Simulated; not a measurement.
**Molecular dynamics of Ti12O (part 1 of 2)**

Ti12O (defect cell, 13 atoms in the cell), computed with DFT LDA, scalar-relativistic, plane waves, PAW, no spin polarisation.

It belongs to a series of runs on one base structure; here: dynamics from the start. Figures and captions count atoms from 1; the log counts them from 0 in places.

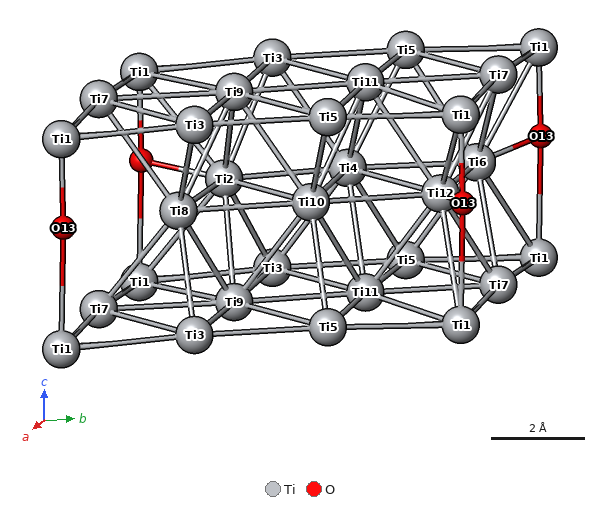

The structure as given in the input (ball-and-stick view of the cell of the calculation, seen slightly off an axis; atoms are numbered from 1 in the order of the input). Near neighbours in the crystal (not all of them lie inside the picture): Ti has 2 O at 1.97 to 2.72 Å and 12 Ti at 2.88 to 3.13 Å; Ti has 1 O at 1.88 to 1.89 Å and 12 Ti at 2.71 to 3.29 Å; Ti has 12 Ti at 2.79 to 3.03 Å; O has 5 Ti at 1.88 to 2.72 Å.

**Input**
```yaml
crystal:
  lattice:
    - [5.9, 0.0, 0.0]
    - [-4.425, 7.664325, 0.0]
    - [0.0, 0.0, 4.6846]
  atoms:
    - { symbol: Ti, position: [-0.00650705, -0.00217492, -0.0234384] }
    - { symbol: Ti, position: [0.19320112, 0.24906637, 0.50363444] }
    - { symbol: Ti, position: [-0.00120723, 0.33205828, 0.00729727] }
    - { symbol: Ti, position: [0.15631568, 0.55121921, 0.50743319] }
    - { symbol: Ti, position: [0.00461069, 0.66712501, 0.0070437] }
    - { symbol: Ti, position: [0.17733874, 0.8790977, 0.50253414] }
    - { symbol: Ti, position: [0.4965105, -0.00516347, 0.00907866] }
    - { symbol: Ti, position: [0.67141788, 0.22846758, 0.50566906] }
    - { symbol: Ti, position: [0.5086789, 0.33582821, 0.00694071] }
    - { symbol: Ti, position: [0.67729265, 0.56074821, 0.50971235] }
    - { symbol: Ti, position: [0.49183361, 0.66124995, 0.00930646] }
    - { symbol: Ti, position: [0.63534123, 0.8769388, 0.50101685] }
    - { symbol: O, position: [0.00092169, 0.00437718, 0.55665917] }
basis:
  ecutwfc: 420.0
kpoints:
  mp_grid: { grid: [2, 2, 2] }
hamiltonian:
  xc: lda
scf:
  occupations: { method: fermi_dirac, width: 0.05 }
  lower_state_search: "off"
md:
  timestep: 1
  n_steps: 170
  ensemble: nvt_langevin
  temperature: 1200.0
  initial_velocities: maxwell_boltzmann
  seed: 739
  friction: 0.005
```

Run on 1 thread of Arm Neoverse V2, 24 GiB of memory available, shared host.

Command:
```bash
dft run input.yaml --threads 1 --pin off --max-ram 3072MiB --backend cpu --events-out ev --progress --plain --runs-dir out
```

**Output**
```
Warning: md: disabling space-group detection — thermal motion breaks the input geometry's symmetry, so no spatial operation reduces the k-mesh or symmetrises the density; time reversal is kept, so that k and −k are solved as one point where they differ and the mesh holds both, and exact exchange and, on two spinor components, a DFT+U term hold to it where the run has them: on two components no moment then forms, and a state that bears one, which a typed moment (crystal.atoms[].spin; refused beside efield: under a hybrid functional) reaches, can lie lower, under hf by electronvolts; crystal.symmetry.detect: false (a key that needs symmetry detection or time reversal refuses this as the deck is read) with time_reversal: false beside it drops time reversal too
Engine: dft, aarch64-unknown-linux-gnu
Pseudopotentials: kind: paw
Pseudopotential: Ti, paw, valence charge 12, recommended cutoff 420 eV (normal), Ti.paw
Pseudopotential: O, paw, valence charge 6, recommended cutoff 420 eV (normal), O.paw
Functional definition: SPW92
  exchange = slater_x
  correlation = pw_c
Crystal: 13 atoms, lattice volume = 211.835 Å³
Basis set: ecut = 420 eV, 4161 PW (Γ)
Bands: 90, of which v1, the nominal top of the filled ones, is band 75 counted from 1 (74 counted from 0)
Symmetry: 1 space group operations
k-points: 8
Non-local potential: Ti, projectors of the file, l = 0: 3, l = 1: 2, l = 2: 3, l = 3: 1
Non-local potential: O, projectors of the file, l = 0: 2, l = 1: 2, l = 2: 1
PAW form: soft (Blöchl's): semilocal exchange-correlation on the pseudo side does not see the compensation charge
PAW frozen core: Ti, regenerated for the run's functional, and the local potential with it (the file was generated under x = pbe(κ = 0.804, μ = 0.2195149727645171), c = pbe(β = 0.06672455060314922))
PAW frozen core: O, regenerated for the run's functional, and the local potential with it (the file was generated under x = pbe(κ = 0.804, μ = 0.2195149727645171), c = pbe(β = 0.06672455060314922))
PAW one-centre angular grid: Ti, 590 points (default); XC on 64 Gauss nodes
PAW one-centre angular grid: O, 110 points (default); XC on 64 Gauss nodes
Initial density: superposition of atomic densities (neutral atoms: chi_scale 0, normalization atom), corrected by the library's trained network
Initial wavefunctions: pseudopotential atomic-orbital guess
Functional: x = slater, c = lda
SCF iter   1: F=—  HF=-29960.752678 eV  |F-HF|=—  |Δ(HF+E_count)|=         —  Δρ=1.20e-2  dr2=5.96e-1  ethr=1.77e-3  ⟨swp⟩=7.2  Hψ=3106  notcnv=0
preconditioner: auto → Kerker (q_TF=auto, 2.576 Å⁻¹)  [metal: Δε(μ)=0.088 eV  Ē_g=2.938 eV  σ=0.050 eV  W_gap=0.39  n_scr=64 (ndim 8)  ℏωp=18.4 eV  f_vac=0.000  D(μ)=11.83/eV (n_scr^D=112)]
SCF iter   2: F=—  HF=-29960.708598 eV  |F-HF|=—  |Δ(HF+E_count)|=   4.41e-2  Δρ=5.21e-3  dr2=9.64e-2  ethr=3.98e-4  ⟨swp⟩=2.1  Hψ=922  notcnv=0
SCF iter   3: F=—  HF=-29960.699946 eV  |F-HF|=—  |Δ(HF+E_count)|=   8.65e-3  Δρ=1.54e-3  dr2=5.02e-3  ethr=6.43e-5  ⟨swp⟩=2.0  Hψ=766  notcnv=0
SCF iter   4: F=—  HF=-29960.699274 eV  |F-HF|=—  |Δ(HF+E_count)|=   6.72e-4  Δρ=7.50e-4  dr2=1.08e-3  ethr=3.34e-6  ⟨swp⟩=2.0  Hψ=935  notcnv=0
SCF iter   5: F=—  HF=-29960.699020 eV  |F-HF|=—  |Δ(HF+E_count)|=   2.54e-4  Δρ=1.44e-4  dr2=4.44e-5  ethr=7.21e-7  ⟨swp⟩=2.0  Hψ=886  notcnv=0
SCF iter   6: F=—  HF=-29960.699016 eV  |F-HF|=—  |Δ(HF+E_count)|=   3.56e-6  Δρ=4.31e-5  dr2=4.25e-6  ethr=2.96e-8  ⟨swp⟩=2.0  Hψ=941  notcnv=0
SCF iter   7: F=—  HF=-29960.699014 eV  |F-HF|=—  |Δ(HF+E_count)|=   2.78e-6  Δρ=1.16e-5  dr2=3.27e-7  ethr=2.84e-9  ⟨swp⟩=2.0  Hψ=942  notcnv=0
SCF iter   8: F=—  HF=-29960.699014 eV  |F-HF|=—  |Δ(HF+E_count)|=   2.90e-8  Δρ=3.18e-6  dr2=3.40e-8  ethr=2.18e-10  ⟨swp⟩=2.0  Hψ=938  notcnv=0
SCF iter   9: F=-29960.699014 eV  HF=-29960.699014 eV  |F-HF|=1.15e-9  |Δ(HF+E_count)|=   2.97e-9  Δρ=7.06e-7  dr2=1.53e-9  ethr=8.67e-12  ⟨swp⟩=3.9  Hψ=2074  notcnv=0
SCF 1 converged in 9 iterations: F = -29960.699014 eV  dr2 = 1.53e-9
  greatest PAW one-centre occupation: 0.999 electrons in one spin orbital (limit 2), on the Ti atom at site 3 (counted from 0), in its partial waves of l = 0
md step     0: t =     0.00 fs  T =  1107.7 K  F+E_penalty+E_count = -29960.69901352 eV  E_kin = 1.861344 eV  (9 SCF iters)
Initial density: handed on by an earlier stage of this run
Initial wavefunctions: those handed on with the density
iter 1 solved again at ethr=3.30e-5 eV; its pass at ethr=3.10e-3 eV (dr2=4.94e-2 eV) is discarded
SCF iter   1: F=—  HF=-29960.698039 eV  |F-HF|=—  |Δ(HF+E_count)|=         —  Δρ=2.43e-3  dr2=5.15e-2  ethr=3.30e-5  ⟨swp⟩=1.0  Hψ=3337  notcnv=0
preconditioner: auto → Kerker (q_TF=auto, 2.576 Å⁻¹)  [metal: Δε(μ)=0.038 eV  Ē_g=2.949 eV  σ=0.050 eV  W_gap=0.18  n_scr=64 (ndim 8)  ℏωp=18.4 eV  f_vac=0.000  D(μ)=12.68/eV (n_scr^D=132)]
SCF iter   2: F=—  HF=-29960.695426 eV  |F-HF|=—  |Δ(HF+E_count)|=   2.61e-3  Δρ=9.45e-4  dr2=9.80e-3  ethr=3.30e-5  ⟨swp⟩=1.0  Hψ=720  notcnv=0
SCF iter   3: F=—  HF=-29960.694679 eV  |F-HF|=—  |Δ(HF+E_count)|=   7.48e-4  Δρ=2.62e-4  dr2=4.02e-4  ethr=6.53e-6  ⟨swp⟩=1.6  Hψ=732  notcnv=0
SCF iter   4: F=—  HF=-29960.694623 eV  |F-HF|=—  |Δ(HF+E_count)|=   5.55e-5  Δρ=1.47e-4  dr2=3.98e-5  ethr=2.68e-7  ⟨swp⟩=2.0  Hψ=939  notcnv=0
SCF iter   5: F=—  HF=-29960.694590 eV  |F-HF|=—  |Δ(HF+E_count)|=   3.28e-5  Δρ=2.92e-5  dr2=3.05e-6  ethr=2.65e-8  ⟨swp⟩=2.0  Hψ=888  notcnv=0
SCF iter   6: F=—  HF=-29960.694590 eV  |F-HF|=—  |Δ(HF+E_count)|=   2.16e-7  Δρ=9.30e-6  dr2=3.66e-7  ethr=2.03e-9  ⟨swp⟩=2.0  Hψ=943  notcnv=0
SCF iter   7: F=—  HF=-29960.694590 eV  |F-HF|=—  |Δ(HF+E_count)|=   6.00e-8  Δρ=2.87e-6  dr2=3.06e-8  ethr=2.44e-10  ⟨swp⟩=2.0  Hψ=935  notcnv=0
SCF iter   8: F=-29960.694590 eV  HF=-29960.694590 eV  |F-HF|=2.55e-9  |Δ(HF+E_count)|=   3.90e-9  Δρ=8.54e-7  dr2=3.05e-9  ethr=8.67e-12  ⟨swp⟩=4.0  Hψ=2177  notcnv=0
SCF 2 converged in 8 iterations: F = -29960.694590 eV  dr2 = 3.05e-9
md step     1: t =     1.00 fs  T =  1134.6 K  F+E_penalty+E_count = -29960.69459036 eV  E_kin = 1.906586 eV  (8 SCF iters)
[... from here on the SCF iterations and repeated set-up lines of each step are left out, up to the last step ...]
md step     2: t =     2.00 fs  T =  1138.4 K  F+E_penalty+E_count = -29960.68217855 eV  E_kin = 1.913026 eV  (8 SCF iters)
md step     3: t =     3.00 fs  T =  1151.3 K  F+E_penalty+E_count = -29960.66170959 eV  E_kin = 1.934687 eV  (8 SCF iters)
md step     4: t =     4.00 fs  T =  1154.4 K  F+E_penalty+E_count = -29960.63346237 eV  E_kin = 1.939892 eV  (8 SCF iters)
md step     5: t =     5.00 fs  T =  1093.6 K  F+E_penalty+E_count = -29960.59771862 eV  E_kin = 1.837721 eV  (5 SCF iters)
md step     6: t =     6.00 fs  T =  1041.4 K  F+E_penalty+E_count = -29960.55431537 eV  E_kin = 1.749971 eV  (5 SCF iters)
md step     7: t =     7.00 fs  T =   996.1 K  F+E_penalty+E_count = -29960.50433812 eV  E_kin = 1.673831 eV  (5 SCF iters)
md step     8: t =     8.00 fs  T =   930.3 K  F+E_penalty+E_count = -29960.44963805 eV  E_kin = 1.563186 eV  (5 SCF iters)
md step     9: t =     9.00 fs  T =   903.4 K  F+E_penalty+E_count = -29960.39279244 eV  E_kin = 1.518012 eV  (5 SCF iters)
md step    10: t =    10.00 fs  T =   916.7 K  F+E_penalty+E_count = -29960.33454606 eV  E_kin = 1.540484 eV  (8 SCF iters)
md step    11: t =    11.00 fs  T =   855.0 K  F+E_penalty+E_count = -29960.27285836 eV  E_kin = 1.436777 eV  (5 SCF iters)
md step    12: t =    12.00 fs  T =   775.6 K  F+E_penalty+E_count = -29960.21158939 eV  E_kin = 1.303321 eV  (5 SCF iters)
md step    13: t =    13.00 fs  T =   756.2 K  F+E_penalty+E_count = -29960.15342494 eV  E_kin = 1.270675 eV  (5 SCF iters)
md step    14: t =    14.00 fs  T =   723.5 K  F+E_penalty+E_count = -29960.09722390 eV  E_kin = 1.215738 eV  (5 SCF iters)
md step    15: t =    15.00 fs  T =   738.4 K  F+E_penalty+E_count = -29960.04101681 eV  E_kin = 1.240735 eV  (5 SCF iters)
md step    16: t =    16.00 fs  T =   706.2 K  F+E_penalty+E_count = -29959.98643891 eV  E_kin = 1.186651 eV  (5 SCF iters)
md step    17: t =    17.00 fs  T =   748.2 K  F+E_penalty+E_count = -29959.93671029 eV  E_kin = 1.257328 eV  (5 SCF iters)
md step    18: t =    18.00 fs  T =   761.5 K  F+E_penalty+E_count = -29959.89268622 eV  E_kin = 1.279673 eV  (5 SCF iters)
md step    19: t =    19.00 fs  T =   733.3 K  F+E_penalty+E_count = -29959.85705018 eV  E_kin = 1.232168 eV  (5 SCF iters)
md step    20: t =    20.00 fs  T =   684.1 K  F+E_penalty+E_count = -29959.82716216 eV  E_kin = 1.149531 eV  (8 SCF iters)
md step    21: t =    21.00 fs  T =   645.9 K  F+E_penalty+E_count = -29959.79844990 eV  E_kin = 1.085355 eV  (5 SCF iters)
md step    22: t =    22.00 fs  T =   689.2 K  F+E_penalty+E_count = -29959.77049378 eV  E_kin = 1.158153 eV  (5 SCF iters)
md step    23: t =    23.00 fs  T =   704.3 K  F+E_penalty+E_count = -29959.74465331 eV  E_kin = 1.183477 eV  (5 SCF iters)
md step    24: t =    24.00 fs  T =   631.0 K  F+E_penalty+E_count = -29959.72165716 eV  E_kin = 1.060341 eV  (5 SCF iters)
md step    25: t =    25.00 fs  T =   625.2 K  F+E_penalty+E_count = -29959.70149024 eV  E_kin = 1.050496 eV  (5 SCF iters)
md step    26: t =    26.00 fs  T =   596.4 K  F+E_penalty+E_count = -29959.68394038 eV  E_kin = 1.002162 eV  (5 SCF iters)
md step    27: t =    27.00 fs  T =   588.9 K  F+E_penalty+E_count = -29959.66920055 eV  E_kin = 0.989574 eV  (5 SCF iters)
md step    28: t =    28.00 fs  T =   627.1 K  F+E_penalty+E_count = -29959.65597587 eV  E_kin = 1.053811 eV  (5 SCF iters)
md step    29: t =    29.00 fs  T =   518.4 K  F+E_penalty+E_count = -29959.64578261 eV  E_kin = 0.871047 eV  (5 SCF iters)
md step    30: t =    30.00 fs  T =   478.7 K  F+E_penalty+E_count = -29959.63955854 eV  E_kin = 0.804391 eV  (7 SCF iters)
md step    31: t =    31.00 fs  T =   484.8 K  F+E_penalty+E_count = -29959.63596536 eV  E_kin = 0.814580 eV  (5 SCF iters)
md step    32: t =    32.00 fs  T =   491.0 K  F+E_penalty+E_count = -29959.63275197 eV  E_kin = 0.825049 eV  (5 SCF iters)
md step    33: t =    33.00 fs  T =   530.4 K  F+E_penalty+E_count = -29959.62748197 eV  E_kin = 0.891327 eV  (5 SCF iters)
md step    34: t =    34.00 fs  T =   531.9 K  F+E_penalty+E_count = -29959.62167666 eV  E_kin = 0.893752 eV  (5 SCF iters)
md step    35: t =    35.00 fs  T =   540.8 K  F+E_penalty+E_count = -29959.61521773 eV  E_kin = 0.908706 eV  (5 SCF iters)
md step    36: t =    36.00 fs  T =   489.1 K  F+E_penalty+E_count = -29959.60769276 eV  E_kin = 0.821910 eV  (5 SCF iters)
md step    37: t =    37.00 fs  T =   466.3 K  F+E_penalty+E_count = -29959.59964631 eV  E_kin = 0.783576 eV  (5 SCF iters)
md step    38: t =    38.00 fs  T =   473.6 K  F+E_penalty+E_count = -29959.59390628 eV  E_kin = 0.795782 eV  (5 SCF iters)
md step    39: t =    39.00 fs  T =   498.9 K  F+E_penalty+E_count = -29959.59164174 eV  E_kin = 0.838262 eV  (5 SCF iters)
md step    40: t =    40.00 fs  T =   540.8 K  F+E_penalty+E_count = -29959.58916190 eV  E_kin = 0.908720 eV  (7 SCF iters)
md step    41: t =    41.00 fs  T =   599.9 K  F+E_penalty+E_count = -29959.58846904 eV  E_kin = 1.008070 eV  (5 SCF iters)
md step    42: t =    42.00 fs  T =   607.1 K  F+E_penalty+E_count = -29959.59217792 eV  E_kin = 1.020176 eV  (5 SCF iters)
md step    43: t =    43.00 fs  T =   596.5 K  F+E_penalty+E_count = -29959.59796305 eV  E_kin = 1.002268 eV  (5 SCF iters)
md step    44: t =    44.00 fs  T =   625.2 K  F+E_penalty+E_count = -29959.60270113 eV  E_kin = 1.050616 eV  (5 SCF iters)
md step    45: t =    45.00 fs  T =   623.7 K  F+E_penalty+E_count = -29959.60378984 eV  E_kin = 1.048073 eV  (5 SCF iters)
md step    46: t =    46.00 fs  T =   614.7 K  F+E_penalty+E_count = -29959.60309239 eV  E_kin = 1.032940 eV  (5 SCF iters)
md step    47: t =    47.00 fs  T =   641.4 K  F+E_penalty+E_count = -29959.60239818 eV  E_kin = 1.077783 eV  (5 SCF iters)
md step    48: t =    48.00 fs  T =   612.8 K  F+E_penalty+E_count = -29959.60030985 eV  E_kin = 1.029703 eV  (5 SCF iters)
md step    49: t =    49.00 fs  T =   592.2 K  F+E_penalty+E_count = -29959.59628987 eV  E_kin = 0.995125 eV  (5 SCF iters)
md step    50: t =    50.00 fs  T =   574.1 K  F+E_penalty+E_count = -29959.59147018 eV  E_kin = 0.964679 eV  (8 SCF iters)
md step    51: t =    51.00 fs  T =   593.4 K  F+E_penalty+E_count = -29959.58632374 eV  E_kin = 0.997162 eV  (5 SCF iters)
md step    52: t =    52.00 fs  T =   616.4 K  F+E_penalty+E_count = -29959.58240395 eV  E_kin = 1.035844 eV  (5 SCF iters)
md step    53: t =    53.00 fs  T =   606.3 K  F+E_penalty+E_count = -29959.57975015 eV  E_kin = 1.018845 eV  (5 SCF iters)
md step    54: t =    54.00 fs  T =   648.4 K  F+E_penalty+E_count = -29959.57763283 eV  E_kin = 1.089638 eV  (5 SCF iters)
md step    55: t =    55.00 fs  T =   671.1 K  F+E_penalty+E_count = -29959.57563226 eV  E_kin = 1.127771 eV  (5 SCF iters)
md step    56: t =    56.00 fs  T =   622.7 K  F+E_penalty+E_count = -29959.57524901 eV  E_kin = 1.046455 eV  (5 SCF iters)
md step    57: t =    57.00 fs  T =   571.9 K  F+E_penalty+E_count = -29959.57975650 eV  E_kin = 0.961076 eV  (5 SCF iters)
md step    58: t =    58.00 fs  T =   600.0 K  F+E_penalty+E_count = -29959.58821765 eV  E_kin = 1.008175 eV  (5 SCF iters)
md step    59: t =    59.00 fs  T =   639.9 K  F+E_penalty+E_count = -29959.59958286 eV  E_kin = 1.075256 eV  (5 SCF iters)
md step    60: t =    60.00 fs  T =   698.0 K  F+E_penalty+E_count = -29959.61431718 eV  E_kin = 1.172836 eV  (8 SCF iters)
md step    61: t =    61.00 fs  T =   727.5 K  F+E_penalty+E_count = -29959.63072016 eV  E_kin = 1.222437 eV  (5 SCF iters)
md step    62: t =    62.00 fs  T =   806.0 K  F+E_penalty+E_count = -29959.64933041 eV  E_kin = 1.354356 eV  (5 SCF iters)
md step    63: t =    63.00 fs  T =   838.6 K  F+E_penalty+E_count = -29959.67027261 eV  E_kin = 1.409181 eV  (5 SCF iters)
md step    64: t =    64.00 fs  T =   837.1 K  F+E_penalty+E_count = -29959.69161871 eV  E_kin = 1.406621 eV  (5 SCF iters)
md step    65: t =    65.00 fs  T =   879.1 K  F+E_penalty+E_count = -29959.71423057 eV  E_kin = 1.477287 eV  (5 SCF iters)
md step    66: t =    66.00 fs  T =   901.1 K  F+E_penalty+E_count = -29959.73754660 eV  E_kin = 1.514233 eV  (5 SCF iters)
md step    67: t =    67.00 fs  T =   915.8 K  F+E_penalty+E_count = -29959.76050117 eV  E_kin = 1.538892 eV  (5 SCF iters)
md step    68: t =    68.00 fs  T =   985.2 K  F+E_penalty+E_count = -29959.78302032 eV  E_kin = 1.655482 eV  (5 SCF iters)
md step    69: t =    69.00 fs  T =   979.5 K  F+E_penalty+E_count = -29959.80386933 eV  E_kin = 1.645920 eV  (5 SCF iters)
md step    70: t =    70.00 fs  T =   953.2 K  F+E_penalty+E_count = -29959.82491970 eV  E_kin = 1.601673 eV  (8 SCF iters)
md step    71: t =    71.00 fs  T =  1013.7 K  F+E_penalty+E_count = -29959.84649853 eV  E_kin = 1.703405 eV  (5 SCF iters)
md step    72: t =    72.00 fs  T =  1048.2 K  F+E_penalty+E_count = -29959.86645370 eV  E_kin = 1.761338 eV  (5 SCF iters)
md step    73: t =    73.00 fs  T =  1098.6 K  F+E_penalty+E_count = -29959.88572573 eV  E_kin = 1.846011 eV  (5 SCF iters)
md step    74: t =    74.00 fs  T =  1130.8 K  F+E_penalty+E_count = -29959.90276443 eV  E_kin = 1.900174 eV  (5 SCF iters)
md step    75: t =    75.00 fs  T =  1097.2 K  F+E_penalty+E_count = -29959.91623097 eV  E_kin = 1.843650 eV  (5 SCF iters)
md step    76: t =    76.00 fs  T =  1082.9 K  F+E_penalty+E_count = -29959.92644241 eV  E_kin = 1.819632 eV  (5 SCF iters)
md step    77: t =    77.00 fs  T =  1097.9 K  F+E_penalty+E_count = -29959.93332871 eV  E_kin = 1.844962 eV  (5 SCF iters)
md step    78: t =    78.00 fs  T =  1019.6 K  F+E_penalty+E_count = -29959.93550553 eV  E_kin = 1.713324 eV  (5 SCF iters)
md step    79: t =    79.00 fs  T =   934.8 K  F+E_penalty+E_count = -29959.93300656 eV  E_kin = 1.570882 eV  (5 SCF iters)
md step    80: t =    80.00 fs  T =   986.4 K  F+E_penalty+E_count = -29959.92788342 eV  E_kin = 1.657489 eV  (8 SCF iters)
md step    81: t =    81.00 fs  T =   961.3 K  F+E_penalty+E_count = -29959.92106035 eV  E_kin = 1.615400 eV  (6 SCF iters)
md step    82: t =    82.00 fs  T =   942.6 K  F+E_penalty+E_count = -29959.91186243 eV  E_kin = 1.583951 eV  (5 SCF iters)
md step    83: t =    83.00 fs  T =   911.7 K  F+E_penalty+E_count = -29959.90065432 eV  E_kin = 1.531958 eV  (5 SCF iters)
md step    84: t =    84.00 fs  T =   899.5 K  F+E_penalty+E_count = -29959.88752882 eV  E_kin = 1.511582 eV  (5 SCF iters)
md step    85: t =    85.00 fs  T =   959.7 K  F+E_penalty+E_count = -29959.87196408 eV  E_kin = 1.612655 eV  (5 SCF iters)
md step    86: t =    86.00 fs  T =   956.0 K  F+E_penalty+E_count = -29959.85454191 eV  E_kin = 1.606505 eV  (5 SCF iters)
md step    87: t =    87.00 fs  T =   947.0 K  F+E_penalty+E_count = -29959.83456888 eV  E_kin = 1.591316 eV  (5 SCF iters)
md step    88: t =    88.00 fs  T =   907.1 K  F+E_penalty+E_count = -29959.81326380 eV  E_kin = 1.524281 eV  (5 SCF iters)
md step    89: t =    89.00 fs  T =   899.5 K  F+E_penalty+E_count = -29959.79209652 eV  E_kin = 1.511547 eV  (5 SCF iters)
md step    90: t =    90.00 fs  T =   857.5 K  F+E_penalty+E_count = -29959.76976661 eV  E_kin = 1.440976 eV  (7 SCF iters)
md step    91: t =    91.00 fs  T =   802.4 K  F+E_penalty+E_count = -29959.74426439 eV  E_kin = 1.348321 eV  (5 SCF iters)
```

The LDA dynamics run behind this (13 atoms in its input) took 13 min of wall time on one thread of Arm Neoverse V2. The machine was shared, so the time is rough. The program was a development build.
